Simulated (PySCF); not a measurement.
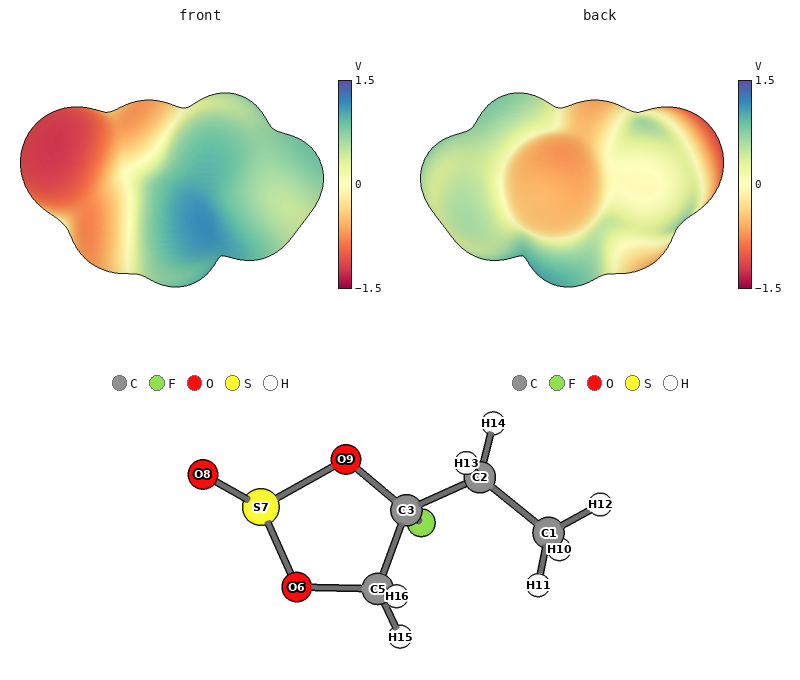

The picture shows: C4H7FO3S. The electrostatic potential painted on the density surface at 0.001 e/bohr³, seen from the front and from behind; red is negative and blue positive. The bare structure is drawn below in the same view.

Geometry: GFN2-xTB.

Computed with PySCF, PBE0/def2-SVPD, SCF density, gas phase.

```yaml
atoms:
  - { symbol: C, position_ang: [-2.1392, 0.0729, 0.1033] }
  - { symbol: C, position_ang: [-0.9672, -0.7155, 0.6737] }
  - { symbol: C, position_ang: [0.3517, -0.3954, -0.0203] }
  - { symbol: F, position_ang: [0.2354, -0.7578, -1.3708] }
  - { symbol: C, position_ang: [0.7813, 1.0923, -0.0075] }
  - { symbol: O, position_ang: [2.1722, 1.1102, 0.0970] }
  - { symbol: S, position_ang: [2.8662, -0.4172, 0.0433] }
  - { symbol: O, position_ang: [3.7745, -0.5463, 1.1282] }
  - { symbol: O, position_ang: [1.3825, -1.1135, 0.5090] }
  - { symbol: H, position_ang: [-2.2182, -0.0934, -0.9678] }
  - { symbol: H, position_ang: [-2.0215, 1.1384, 0.2840] }
  - { symbol: H, position_ang: [-3.0615, -0.2574, 0.5731] }
  - { symbol: H, position_ang: [-0.8366, -0.5136, 1.7371] }
  - { symbol: H, position_ang: [-1.1377, -1.7862, 0.5487] }
  - { symbol: H, position_ang: [0.4562, 1.5804, -0.9315] }
  - { symbol: H, position_ang: [0.3540, 1.6110, 0.8566] }
```

Where is the surface potential most negative and most positive?

Answer. The most negative region (about −1.2 V) lies over O8, the most positive (about +1.2 V) over H11 and H16. O8 is a likely acceptor of a hydrogen bond.

What dipole moment does the calculation give?

Answer. Its dipole moment is 3.76 D.

Cost: the TDDFT PBE0/def2-SVPD run behind this (16 atoms in its input) took 70 s on one thread of Arm Neoverse V2, with a peak memory of 0.97 GiB. The host was shared, so the time is rough.
